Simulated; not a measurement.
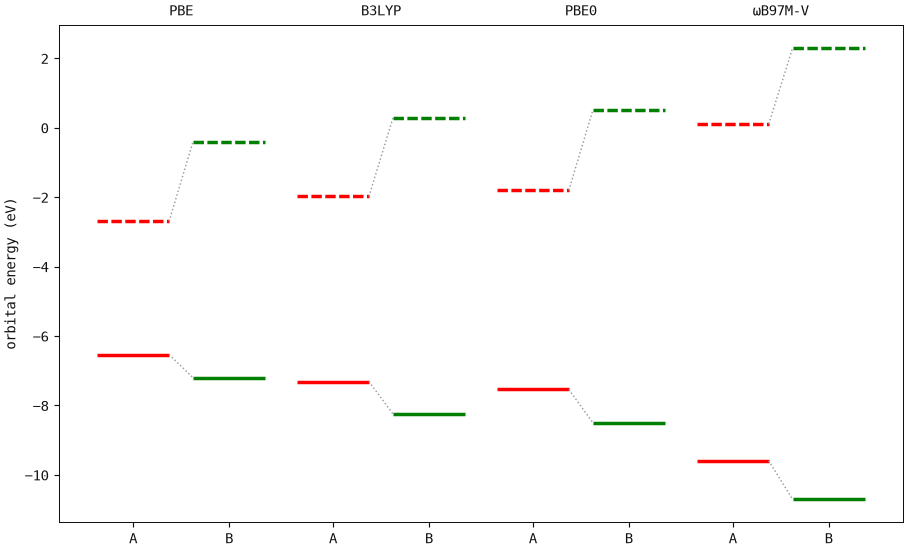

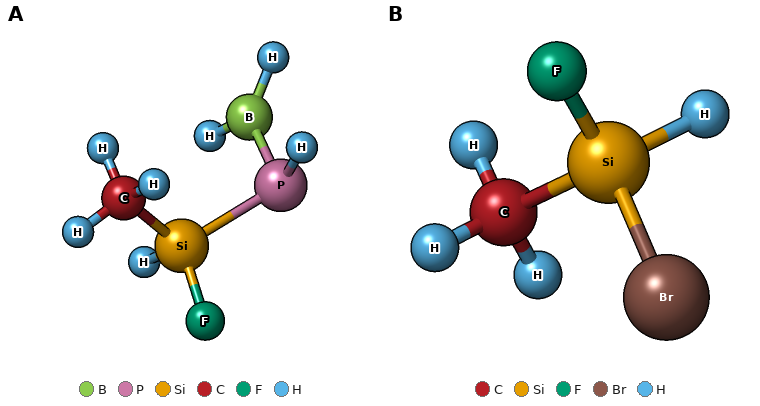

One change: A, CH₇BFPSi (SMILES BP[Si@H](C)F), becomes B, CH₄BrFSi (SMILES C[Si@@H](F)Br). BPH₃ (bound through P) on Si is replaced by Br. HOMO (solid) and LUMO (dashed) computed in def2-TZVPP at PBE0-D4/def2-TZVP geometries, both minima by their frequencies, gas phase. Empty levels above zero depend strongly on the basis.

Q: What does the change do to HOMO and LUMO?

A: PBE: the HOMO falls by 0.67 eV, the LUMO rises by 2.30 eV, and the separation goes from 3.84 to 6.80 eV. B3LYP: the HOMO falls by 0.93 eV, the LUMO rises by 2.26 eV, and the separation goes from 5.33 to 8.52 eV. PBE0: the HOMO falls by 0.96 eV, the LUMO rises by 2.31 eV, and the separation goes from 5.73 to 9.00 eV. ωB97M-V: the HOMO falls by 1.12 eV, the LUMO rises by 2.20 eV, and the separation goes from 9.70 to 13.01 eV.

Q: Do the functionals agree on the effect?

A: They agree on the direction for both levels; the HOMO shift lies between −1.12 and −0.67 eV and the LUMO shift between 2.20 and 2.31 eV, while the separations themselves differ by up to 6.2 eV between functionals.

Note: one conformer of each flexible molecule.
